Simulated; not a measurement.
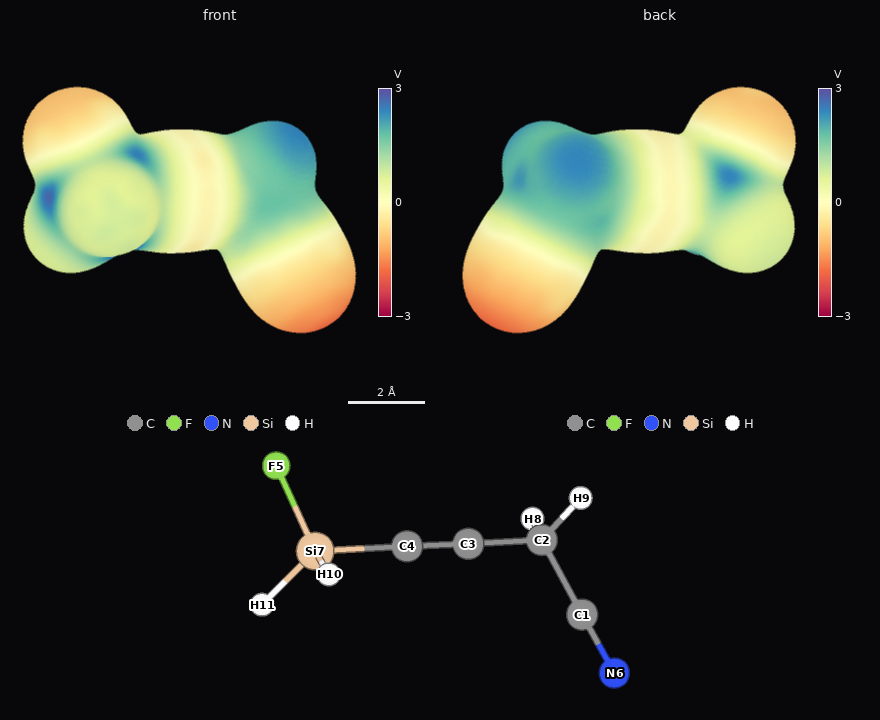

Figure 1: C4H4FNSi (SMILES N#CCC#C[SiH2]F). The electrostatic potential painted on the density surface at 0.004 e/bohr³, seen from the front and from behind; red is negative and blue positive. The bare structure is drawn below in the same view.

Geometry: B3LYP/def2-SVP.

Theory: isolated molecule in a Gaussian basis; Kohn-Sham density functional theory, functional PBE0.

```yaml
atoms:
  - { symbol: C, position_ang: [-1.5816, 0.2596, 2.3493] }
  - { symbol: C, position_ang: [-1.3262, -1.1267, 1.9282] }
  - { symbol: C, position_ang: [-1.6872, -1.3898, 0.5331] }
  - { symbol: C, position_ang: [-1.9837, -1.6199, -0.6252] }
  - { symbol: F, position_ang: [-2.1215, -3.5084, -2.7034] }
  - { symbol: N, position_ang: [-1.7784, 1.3475, 2.6913] }
  - { symbol: Si, position_ang: [-2.4356, -1.9479, -2.3691] }
  - { symbol: H, position_ang: [-1.8876, -1.8027, 2.5978] }
  - { symbol: H, position_ang: [-0.2560, -1.3479, 2.0900] }
  - { symbol: H, position_ang: [-1.6105, -1.1063, -3.2688] }
  - { symbol: H, position_ang: [-3.8868, -1.7151, -2.5643] }
```

Q: Describe the electrostatic potential map.

A: The most negative region (about −1.8 V) lies over N6, the most positive (about +2.7 V) over Si7. N6 is a likely acceptor of a hydrogen bond.

Q: What dipole moment does the calculation give?

A: Its dipole moment is 1.97 D.

The run behind this (11 atoms in its input) took 7.5 s (wall time) on 2 threads of Intel Xeon at 2.7 GHz. The command was `dft run input.yaml --threads 2 --pin off --max-ram 4350MiB --events-out events.jsonl --progress --plain --runs-dir runs`. The host was shared, so the time is rough. The program was a development build.
